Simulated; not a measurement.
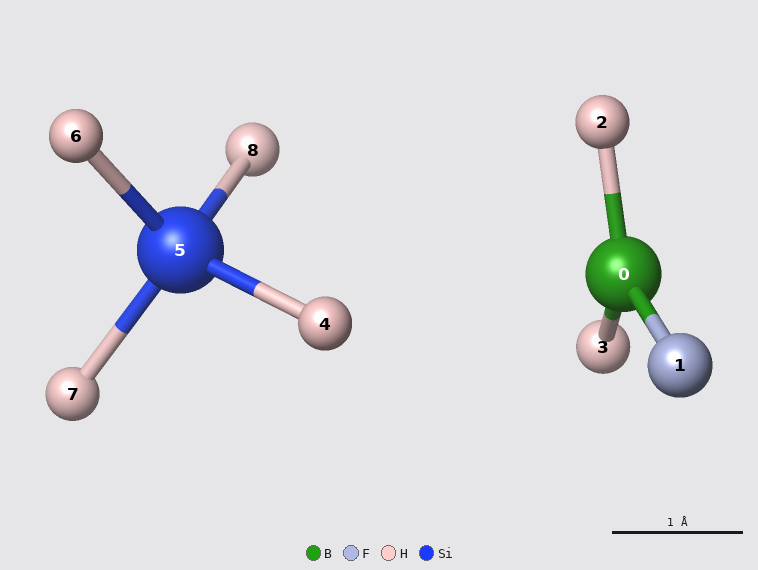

The structure as it stands in the input. Atoms are numbered from 0, in the order of the input.

Input:

```yaml
crystal:
  periodic: [false, false, false]
  atoms:
    - {symbol: B, position_ang: [-0.483445, -0.608886, -1.728842]}
    - {symbol: F, position_ang: [-1.552704, -1.380921, -1.747883]}
    - {symbol: H, position_ang: [0.587244, -1.134410, -1.614864]}
    - {symbol: H, position_ang: [-0.637948, 0.569233, -1.882463]}
    - {symbol: H, position_ang: [-0.574437, -0.298029, 0.653029]}
    - {symbol: Si, position_ang: [0.424881, 0.516831, 1.399020]}
    - {symbol: H, position_ang: [1.115195, -0.356231, 2.379808]}
    - {symbol: H, position_ang: [-0.284574, 1.613117, 2.103023]}
    - {symbol: H, position_ang: [1.405790, 1.079195, 0.439173]}
basis:
  gaussian: {orbitals: def2-SVP}
hamiltonian: {xc: {name: B3LYP}, dispersion: d4}
neb:
  images: 7
  climbing: true
  max_iterations: 60
  initial_path: idpp
  max_displacement: 0.3
  final_atoms:
    - {symbol: B, position_ang: [0.189366, -0.271508, -1.079017]}
    - {symbol: F, position_ang: [-1.662882, -0.635188, -0.624208]}
    - {symbol: H, position_ang: [0.493355, -1.386131, -1.380418]}
    - {symbol: H, position_ang: [-0.020208, 0.516921, -1.950819]}
    - {symbol: H, position_ang: [-1.610490, -0.354532, 0.274333]}
    - {symbol: Si, position_ang: [0.647928, 0.406424, 0.771904]}
    - {symbol: H, position_ang: [1.620632, -0.394715, 1.561845]}
    - {symbol: H, position_ang: [-0.667299, 0.274717, 1.532838]}
    - {symbol: H, position_ang: [1.009596, 1.843913, 0.893542]}
```

It was started with:

```sh
dft run in.yaml --threads 2 --pin off --events-out ev --progress --plain --max-ram 4352MiB
```

What the program printed (its end):

```
mean field -11362.35291187 eV, -417.5587678318 hartree, gradient 1.1e-6 eV, S^2 0.000000; 0 other end points of the search recorded, 0 dependent functions left out
the calculation of the forces begins
reference -11362.35314646 eV, -417.5587764529 hartree; 17, 17 occupied and 59, 59 virtual orbitals, 809 factors
NEB iter  41: max|band force component| = 1.639e-2 eV/Å  barrier→ = 2.2375 eV  barrier← = 0.5315 eV  CI = image 6  CI's point: of a kind that is not told: the force calls were inconclusive, a negative curvature could not be distinguished from the path's own, the only one lies far off the path, or fixed occupations may fill a level only in part  Δτ_max = 0.0000 Å  (1082 SCF iters)
Total energy: -11362.56488385 eV, -417.5665576585 hartree
Atom 0 at    -0.154553    -0.359438    -1.011796 Å, force    -0.000017     0.000031     0.000022 eV/Å
Atom 1 at    -1.553652    -1.183549    -0.629032 Å, force    -0.000020    -0.000010    -0.000007 eV/Å
Atom 2 at     0.688902    -1.165964    -1.297738 Å, force     0.000027     0.000024     0.000008 eV/Å
Atom 3 at    -0.444411     0.554596    -1.735803 Å, force    -0.000022    -0.000018    -0.000015 eV/Å
Atom 4 at    -1.008274    -0.623534     0.159460 Å, force     0.000023    -0.000014    -0.000003 eV/Å
Atom 5 at     0.428442     0.501424     0.861075 Å, force    -0.000007     0.000001    -0.000004 eV/Å
Atom 6 at     0.857984    -0.425041     1.949335 Å, force    -0.000013    -0.000005     0.000007 eV/Å
Atom 7 at    -0.448875     1.558307     1.444581 Å, force     0.000016     0.000007    -0.000008 eV/Å
Atom 8 at     1.634439     1.143098     0.259919 Å, force     0.000014    -0.000017     0.000001 eV/Å
Dipole moment:     0.014852     0.061882     0.204613 e Å
```

Self-consistency was reached.

Time and hardware: the run behind this (9 atoms in its input) took 6.6 min of wall time on 2 threads of Arm Neoverse V1. The host was shared, so the time is rough. The program was a development build.
